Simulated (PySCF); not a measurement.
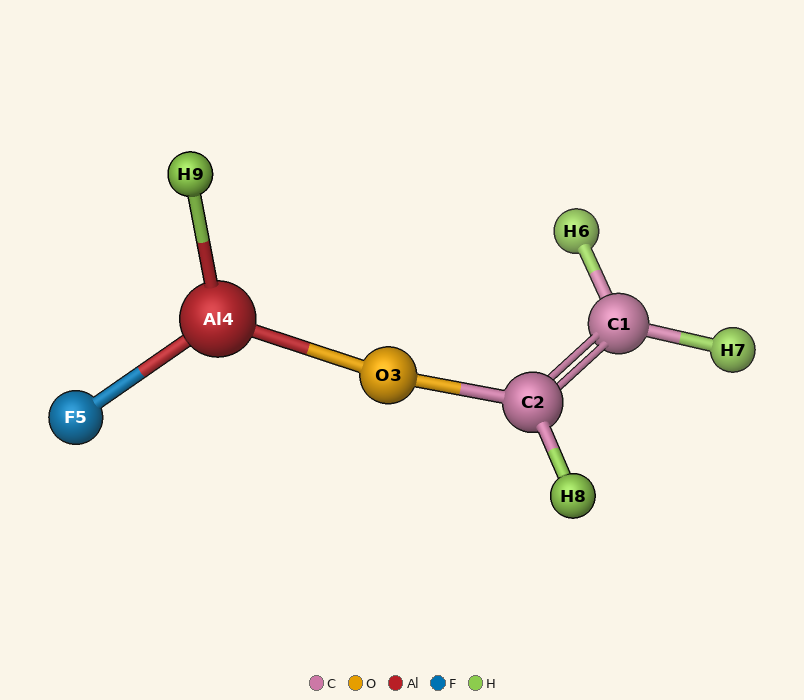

The computed structure is the end point of a GFN2-xTB optimisation. No frequency run is at hand to confirm it as a minimum. Method: B3LYP/pcJ-1 indirect spin-spin coupling, non-relativistic, gas phase (PySCF 2.14.0). Isotopes: 27Al, 13C, 19F, 1H, 17O.

Give the spin–spin coupling constants of these pairs, with the number of bonds between them: C1/H7, Al4/H9, C1/H8, C2/F5, O3/H6, Al4/H8.

```csv
pair,bonds apart,J (Hz)
"C1, H7",1,169.5
"Al4, H9",1,517.0
"C1, H8",2,13.1
"C2, F5",3,−2.4
"O3, H6",3,−5.5
"Al4, H8",3,3.5
```

Density functionals are unreliable for couplings to fluorine, so those rows may be far off.

The geometry is semi-empirical. Around Al such bond lengths and angles can be off by a tenth of an ångström or more and by several degrees, and values that hang on the shape move with them.

Cost: the B3LYP/pcJ-1 indirect spin-spin coupling run behind this (9 atoms in its input) needed 49 s of wall time on one thread of Arm Neoverse N1, with a peak memory of 0.75 GiB. The host was shared with other jobs.
